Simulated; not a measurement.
# Be: a trial structure relaxed, part 2 of 2

The task: take a trial cell of Be to zero force and stress.

DFT PBE, scalar-relativistic, plane waves, PAW.

**4. Relaxation on the finer mesh**

The end of the coarse run is made exact in the group found at a tolerance of 0.06 Å and reduced to its primitive cell.

Contents of input.yaml:

```yaml
crystal:
  lattice:
    - [2.0981979409, 0.0, 0.0]
    - [0.0, 3.3921860754, 0.0]
    - [0.0, 0.0, 4.1730290104]
  atoms:
    - { symbol: Be, position: [0.5, 0.5, 0.2470144523] }
    - { symbol: Be, position: [0.5, 0.5, 0.7529855477] }
    - { symbol: Be, position: [0.0, 0.0, 0.0] }
basis:
  ecutwfc: 420
kpoints:
  mp_grid: { grid: [22, 14, 12] }
hamiltonian:
  xc: pbe
scf:
  occupations: { method: gaussian, width: 0.1 }
output:
  forces: true
  stress: true
  eigenvalues: true
  write_density: true
  write_potential: true
  elf: true
  volumetric_format: npy
relax:
  adjacent_minimum: "off"
  f_tol: 0.01
  max_steps: 80
  cell: { stress_tol: 0.05 }
```

Started as:

```sh
dft run input.yaml --threads 1 --pin off --max-ram 2560MiB --backend cpu --events-out ev --progress --plain --runs-dir out
```

The program printed (excerpt; [...] marks lines left out):

```text
Warning: RAYON_NUM_THREADS=1 ignored (pool sized by the plan → 1); use --threads N
[...]
Pseudopotentials: kind: paw
Pseudopotential: Be, paw, valence charge 2, recommended cutoff 420 eV (normal), Be.paw
Functional definition: PBE
[...]
Crystal: 3 atoms, lattice volume = 29.701 Å³
Basis set: ecut = 420 eV, 577 PW (Γ), exchange–correlation on 30×48×60 points (8 copies of the dense FFT grid, shifted against one another)
Bands: 7, of which v1, the nominal top of the filled ones, is band 3 counted from 1 (2 counted from 0)
Symmetry: 8 space group operations
Space group: Pmmm (ITA 47), of the structure as read, at distance tolerance 3.1e-5 Å
k-points: 672 of 3696
[...]
SCF iter   1: F=—  HF=-276.999168 eV  |F-HF|=—  |Δ(HF+E_count)|=         —  Δρ=2.02e-3  dr2=2.34e-3  ethr=1.77e-3  ⟨swp⟩=5.2  Hψ=39657  notcnv=0
[...]
       -0.009489       0.000000       0.000000
        0.000000      -0.001032       0.000000
        0.000000       0.000000       0.023718
  P = ⅓ Tr σ = 0.0044 GPa (0.044 kbar)
--- Band table (eV; the first three rows and the last of 672) ---
  k-point 0: bands = ["-4.3383", "1.8480", "3.3814", "3.6430", "9.6809", "11.5266", "15.0098"]
[...]
--- Relaxed structure (4 steps of the walk, 4 accepted, 1 SCFs on fresh bases) ---
  F+E_penalty+E_count = -276.99952321 eV   max|allowed force component| = 1.406e-3 eV/Å   (the final SCF, on the basis selected at the relaxed cell)
  cell:  # Å, volume = 29.7092 Å³
    - [2.1043746198482904, 1.246133212609881e-32, -3.9549093987522064e-19]
    - [2.0568324997840175e-32, 3.381579820839632, -1.1813602050041536e-32]
    - [-7.865774402303235e-19, -1.4532959860207862e-32, 4.174914159409196]
  atoms:
    - { symbol: Be, position: [0.5, 0.49999999999999994, 0.2466378841469951] }
    - { symbol: Be, position: [0.5, 0.49999999999999994, 0.7533621158530049] }
    - { symbol: Be, position: [2.1505744969995404e-34, 1.1874429112332017e-36, -2.7063729012932954e-22] }
```

It took 92 s on 1 thread of Arm Neoverse N1, shared host; peak memory 0.47 GiB.

Relaxation path:

```
step  energy from step 1 (eV/cell)  largest force component (eV/Å)  pressure (GPa)  volume (Å³)
   1                        0.0000                          0.0318            0.07        29.70
   2                       -0.0004                          0.0126            0.03        29.70
   3                       -0.0004                          0.0007            0.01        29.71
   4                       -0.0004                          0.0014            0.00        29.71
   5                       -0.0004                          0.0014            0.00        29.71
```

Step 1 is the start. Step 5 repeats the geometry before it on a plane-wave basis chosen anew for that cell, so its energy need not be comparable with the rows above.

|  | before | after | change |
| --- | --- | --- | --- |
| a (Å) | 2.098 | 2.104 | +0.3 % |
| b (Å) | 3.392 | 3.382 | -0.3 % |
| c (Å) | 4.173 | 4.175 | 0.0 % |
| volume (Å³/atom) | 9.90 | 9.90 | 0.0 % |
| shortest distance (Å) | 2.062 | 2.059 | -0.1 % |
| space group (0.01 Å) | Pmmm | Pmmm | same |

Forces and stress were held to the start's 8 operations: a distortion of lower symmetry was not tested.

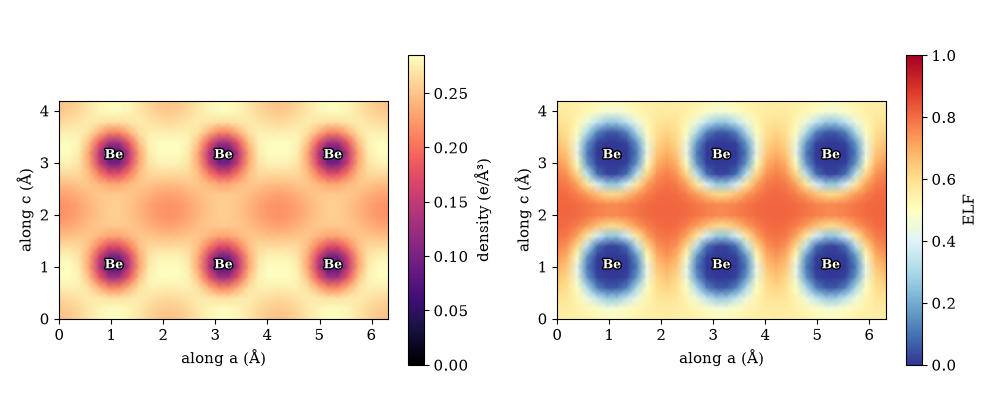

Density (left) and ELF (right) in a lattice plane of the grid's cell (edges 2.10 and 4.17 Å, at 0.500 of the third edge), which holds Be. Only atoms in the plane are labelled. Both are smooth fields of the valence electrons: close to the nuclei they are not physical.

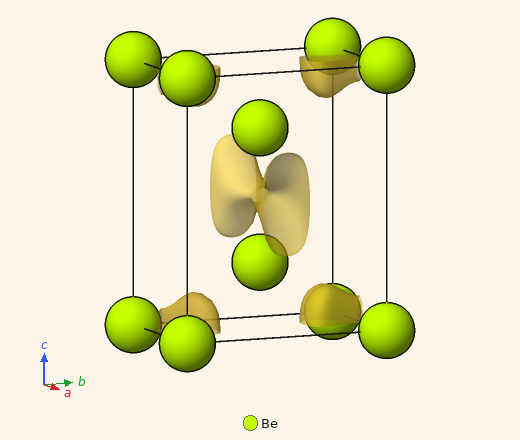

Surface of ELF = 0.75, drawn in one cell.

Maxima of ELF outside the ion cores: 0.81 between the atoms, 1.4 Å from Be.

**5. Changing settings: mp_grid.shift [0.5, 0.5, 0.5], occupations.method tetrahedron, n_extra_bands 4, width left out**

Edit input.yaml of step 4 so:

```diff
@@ -12,3 +12,3 @@
 kpoints:
-  mp_grid: { grid: [22, 14, 12] }
+  mp_grid: { grid: [22, 14, 12], shift: [0.5, 0.5, 0.5] }
 hamiltonian:
@@ -16,11 +16,8 @@
 scf:
-  occupations: { method: gaussian, width: 0.1 }
+  occupations: { method: tetrahedron }
+  n_extra_bands: 4
 output:
   forces: true
+  eigenvalues: true
   stress: true
-  eigenvalues: true
-  write_density: true
-  write_potential: true
-  elf: true
-  volumetric_format: npy
 relax:
```

Started as:

```sh
dft run input.yaml --threads 1 --pin off --max-ram 2560MiB --backend cpu --events-out ev --progress --plain --runs-dir out
```

The program printed (excerpt; [...] marks lines left out):

```text
Warning: relax: with tetrahedron occupations the Hellmann–Feynman forces and the energy need not agree along the walk (scf.occupations.method in the input reference, under Limitations); prefer a smearing scheme for the relaxation and re-run the relaxed geometry with tetrahedron [...]
Warning: output.forces, output.stress, relax.cell or npt_langevin: where a Kohn–Sham band that disperses or a degenerate level is filled in part under the method tetrahedron, the forces or the stress that this run publishes need not agree with its energy (scf.occupations.method in the [...]
Warning: RAYON_NUM_THREADS=1 ignored (pool sized by the plan → 1); use --threads N
scf.n_extra_bands = 4 over 3 filled bands (N_el = 6.0): the run solves 7 bands
[...]
[... 3 set-up lines as earlier in the session ...]
[...]
Crystal: 3 atoms, lattice volume = 29.701 Å³
Basis set: ecut = 420 eV, 577 PW (Γ), exchange–correlation on 30×48×60 points (8 copies of the dense FFT grid, shifted against one another)
Bands: 7, of which v1, the nominal top of the filled ones, is band 3 counted from 1 (2 counted from 0)
[...]
Free energy (F): -276.997755 eV
[...]
E sigma→0 (E₀):  -276.997755 eV
Fermi energy:    5.048624 eV
[...]
--- Forces (eV/Å), atoms counted from 1 ---
  atom   1  Be     0.00000000    -0.00000000     0.00059285
  atom   2  Be    -0.00000000     0.00000000    -0.00059285
  atom   3  Be     0.00000000     0.00000000     0.00000000
[...]
--- Stress (GPa, compression-positive) ---
       -0.018027       0.000000       0.000000
        0.000000       0.003652       0.000000
        0.000000       0.000000      -0.021962
  P = ⅓ Tr σ = -0.0121 GPa (-0.121 kbar)
--- Band table (eV; the first three rows and the last of 462) ---
  k-point 0: bands = ["-4.3024", "1.7297", "3.5245", "3.6072", "9.7037", "11.3379", "14.9002"]
[...]
--- Relaxed structure (3 steps of the walk, 3 accepted, 1 SCFs on fresh bases) ---
  F+E_penalty+E_count = -276.99775461 eV   max|allowed force component| = 5.929e-4 eV/Å   (the final SCF, on the basis selected at the relaxed cell)
  cell:  # Å, volume = 29.7099 Å³
    - [2.1012713201392197, 1.6375886720684826e-32, 2.4777566753396754e-20]
    - [2.6475126022860943e-32, 3.393884799994893, -1.0125944614321318e-32]
    - [4.9279194709673536e-20, -1.2456822737321024e-32, 4.16602874398256]
  atoms:
    - { symbol: Be, position: [0.5, 0.5, 0.2467054322828176] }
    - { symbol: Be, position: [0.5, 0.5, 0.7532945677171824] }
    - { symbol: Be, position: [-1.1559618041357376e-36, -1.8481601731256063e-38, 0.0] }
```

Run time: 42 s. Hardware: 1 thread of Arm Neoverse N1, shared host; peak memory 0.39 GiB.

```tsv
run	ending	energy change	pressure (GPa)	gap (eV)	force (eV/Å)	cycles	time
step 4	converged	0	0.0	0.00	0.00	-	92 s
variant	converged	0.0 meV/atom (σ→0)	0.0	0.00	0.00	22	42 s
```

Changing the k-point mesh and smearing leaves the energy as it was (0.0 meV/atom).

**6. What came out**

The summary covers parts 1 to 2. Changes of volume or cell count from the first structure of part 1.

| quantity | value |
| --- | --- |
| symmetry at the end (tolerance 0.05 Å) | space group Pmmm (No. 47) |
| conventional cell | a = 2.104 Å, b = 3.382 Å, c = 4.175 Å, α = 90.00°, β = 90.00°, γ = 90.00° |
| volume | 9.90 Å³/atom |
| energy over the standard state | +0.43 eV/atom |
| gap on the mesh | none (metal) |

In words: The symmetry goes from space group P2/m (No. 10) to space group Pmmm (No. 47), and the volume per atom grows by 15.9 % from the first guess. It lies above the element's standard state, so it is metastable at best. No finished test with a distortion of lower symmetry is shown, so the end may be a saddle point.
